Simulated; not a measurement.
# Structure: Arsenene, 6 layers

Arsenene, 6 layers; a = 3.610 Å in the plane. The atoms were relaxed with PBE with D3(BJ) dispersion.

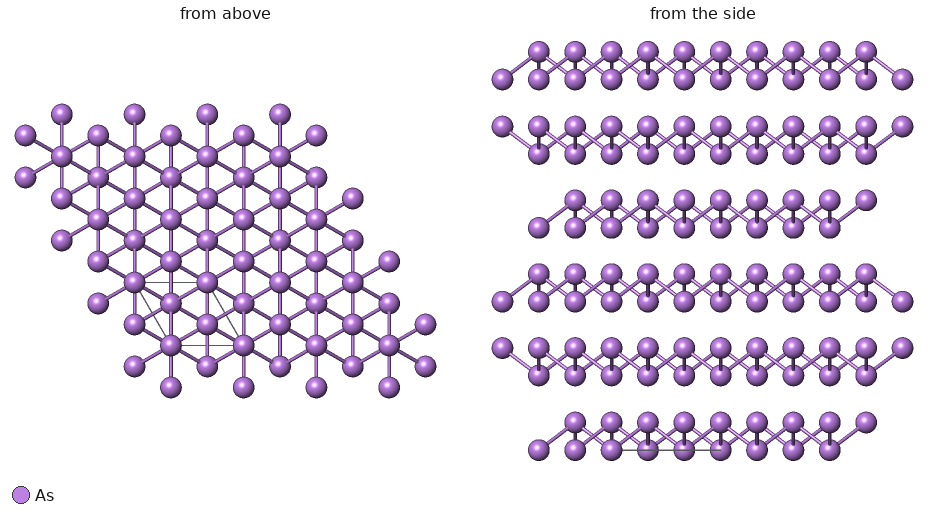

Six layers lie on one another. The gap between them, from the highest nuclei of one to the lowest of the next, measures 2.30 or 2.34 Å, and no bonds cross it. The closest atoms on its two sides are 3.13 Å apart. Around each As lie three As, 2.49 Å away.

Cost of the run (relaxation of atoms, PBE-D3(BJ), As, 12 atoms, k-mesh 12×12×1, cutoff 420 eV): 3.3 min of wall time on 8 threads of Intel Xeon at 2.70GHz, shared host.
